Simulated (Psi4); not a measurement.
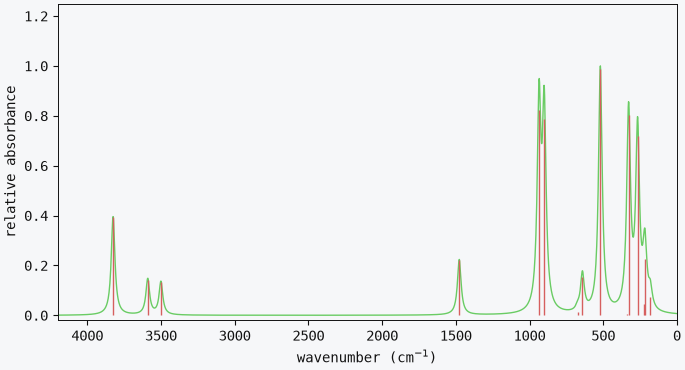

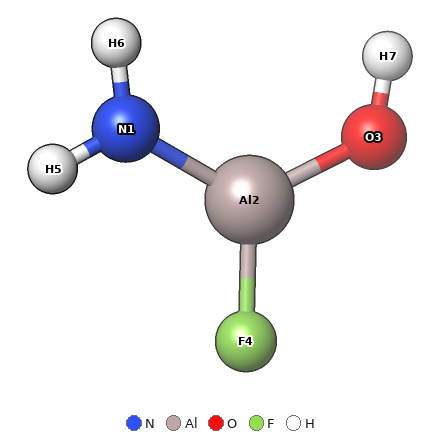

Infrared spectrum of AlNH₃OF, SMILES [NH2][Al]([OH])[F], singlet. Unscaled harmonic wavenumbers and double-harmonic intensities, BP86/def2-SVP in Psi4, at a geometry relaxed at this level, isolated molecule. Lorentzian lines of 30 cm⁻¹ full width. Close modes add up in the curve.

Which lines are the most intense?

519.6 cm⁻¹ (177.7 km/mol), 935.2 cm⁻¹ (147.9 km/mol) and 328.0 cm⁻¹ (144.4 km/mol).

Which is the highest mode?

3824.8 cm⁻¹ (71.4 km/mol).

Known limits of this run: double-zeta basis.

Run time: the Psi4 run behind this (7 atoms in its input) took 3.8 min on one thread of AMD EPYC 7R43 (Zen 3). Command: `psi4 -n 1 calc.inp calc.out`. The host was shared with other jobs, which can slow a run.
